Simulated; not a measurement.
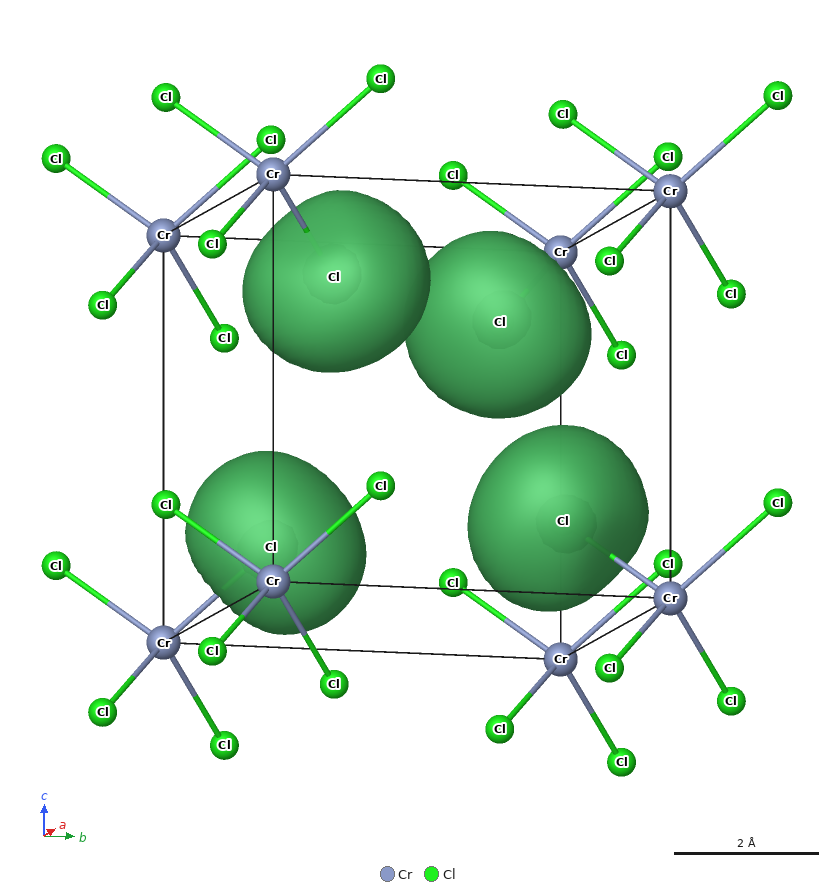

Figure 1: CrCl4. Isosurface of the ELF at 0.7 (green), seen at an oblique angle. Only the valence region is drawn (cores and ρ < 0.01 e/Å³ removed). Sticks mark near contacts.

Space group P-43m; a generated structure, not necessarily the stable one; computed without spin polarisation.

Computed with an electronic-structure code, DFT PBE, scalar-relativistic, plane waves, PAW.

Core electrons are frozen (PAW), and the valence fields are smoothed inside the atomic spheres.

The calculation's input:

```
crystal:
  lattice:
    - [6.0340600835, 0.0, 0.0]
    - [0.0, 6.0340600835, 0.0]
    - [0.0, 0.0, 6.0340600835]
  atoms:
    - { symbol: Cr, position: [0.0, 0.0, 0.0] }
    - { symbol: Cl, position: [0.2022023933, 0.2022023933, 0.2022023933] }
    - { symbol: Cl, position: [0.7977976067, 0.7977976067, 0.2022023933] }
    - { symbol: Cl, position: [0.2022023933, 0.7977976067, 0.7977976067] }
    - { symbol: Cl, position: [0.7977976067, 0.2022023933, 0.7977976067] }
basis:
  ecutwfc: 420
kpoints:
  mp_grid: { grid: [6, 6, 6] }
hamiltonian:
  xc: pbe
scf:
  occupations: { method: gaussian, width: 0.02 }
output:
  forces: true
  stress: true
  eigenvalues: true
  write_density: true
  write_potential: true
  elf: true
  volumetric_format: npy
relax:
  adjacent_minimum: "off"
  f_tol: 0.01
  max_steps: 40
  cell: { stress_tol: 0.05 }
```

Command:

```sh
dft run input.yaml --threads 1 --pin off --max-ram 2560MiB --backend cpu --events-out ev --progress --plain --runs-dir out
```

Below, planes, directions and counts refer to the conventional cell (a = 5.73 Å, b = 5.73 Å, c = 5.73 Å, α = 90.00°, β = 90.00°, γ = 90.00°).

The fields are those of the run's last geometry, not of the input's.

> What do the ELF domains correspond to?

The ELF exceeds this value in four regions wrapped around Cl (the valence shell of each), counted in one cell of 5 atoms. Regions shared between cells count once. Profiles from the grid: Cr–Cl (2.10 Å): the ELF peaks at about 0.80 in the valence shell of Cl, 0.7 Å from its nucleus, and is about 0.50 at the midpoint.

> Does the calculation give a band gap?

It is metallic or semimetallic at this level of theory: no gap opens; semilocal functionals without U, or without the true magnetic order, often close the gap of such compounds.

The PBE cell relaxation behind this (5 atoms in its input) took 95 s on one thread of Arm Neoverse V2, with a peak memory of 0.44 GiB. The host was shared, so the time is rough. The program was a development build.
